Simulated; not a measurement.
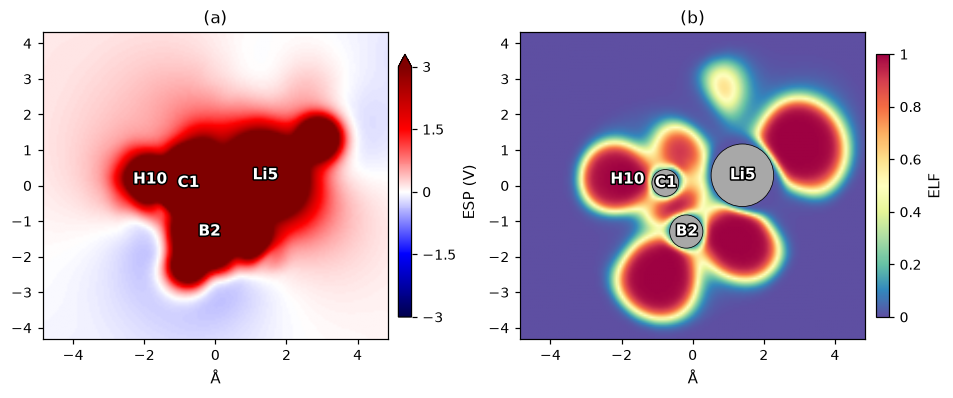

Figure 1: CH7BGaGeLi. (a) electrostatic potential; (b) ELF on the plane of atoms C1, Li5 and B2. Grey discs cover the atomic cores in the ELF map.

Geometry: B3LYP/6-31G*.

These are results of isolated molecule in a Gaussian basis; Kohn-Sham density functional theory, functional PBE0, not measurements.

```xyz
12

C    -0.2593   -0.2451   -0.1650
B    -1.1767    0.8329   -0.6239
Ga    1.9270    0.7826    0.0625
Ge    1.4456    2.0494    2.9309
Li   -0.6301    1.0710    1.5303
H    -0.1547    1.6948    3.2013
H     1.0328    2.4254    1.3426
H     1.6276    0.5227    2.2885
H    -0.3071   -0.7587    0.8081
H     0.1392   -0.9353   -0.9113
H    -1.8049    1.5249    0.1632
H    -1.2756    1.1633   -1.7680
```

What do the fields say about this system?

Answer. The plane passes through C, B, Li and H nuclei.
C–B (1.49 Å): the ELF peaks at about 0.95 between the atoms, as expected for a covalent bond.
C–Li (2.18 Å): the ELF peaks at about 0.60 in the valence shell of C, 0.7 Å from its nucleus, and is about 0.35 at the midpoint.
Li–B (2.24 Å): the ELF is about 0.35 at the midpoint.
C–H (1.09 Å): the ELF climbs to about 1 towards the hydrogen, as it does in any bond to H (a covalent bond by its length).
Outside the dense part of the molecule the potential is most negative (−0.4 V) near H12, which lies off the plane.

Time and hardware: the run behind this (12 atoms in its input) needed 32 s on 2 threads of AMD EPYC (Zen 3). The command was `dft run input.yaml --threads 2 --pin off --max-ram 4350MiB --events-out events.jsonl --progress --plain --runs-dir runs`. The host was shared with other jobs. The program was a development build.
